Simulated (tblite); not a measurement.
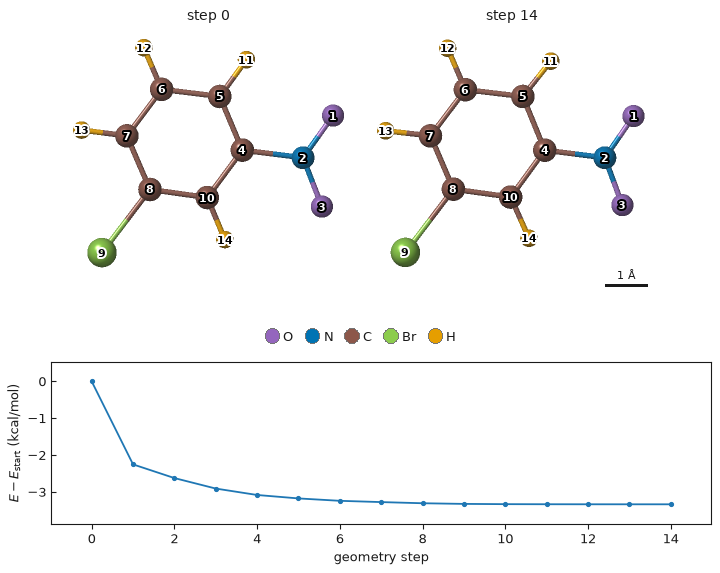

First and last geometry of a relaxation of C$_{6}$H$_{4}$BrNO$_{2}$, with the history of the run. A ball-and-stick model, seen face on.

The calculation used GFN2-xTB geometry optimisation, gas phase (tblite). 

Read the history and describe the run.

It converged. Over 14 geometry steps the energy falls by 3.33 kcal/mol. The largest move after the best rigid fit is that of O3, 0.069 Å. Largest moves by element: O 0.069 Å, H 0.047 Å, N 0.029 Å, C 0.019 Å, Br 0.011 Å. Among the contacts that change: N2–O3 1.254 → 1.210 Å, O1–N2 1.239 → 1.210 Å, C4–C10 1.411 → 1.388 Å, C5–C6 1.400 → 1.384 Å. Bond angles that change, for instance: C6–C5–H11 118.9° → 121.6°. The run took 0.1 s on 1 thread of Intel(R) Xeon(R) 6975P-C, with other jobs on the host.
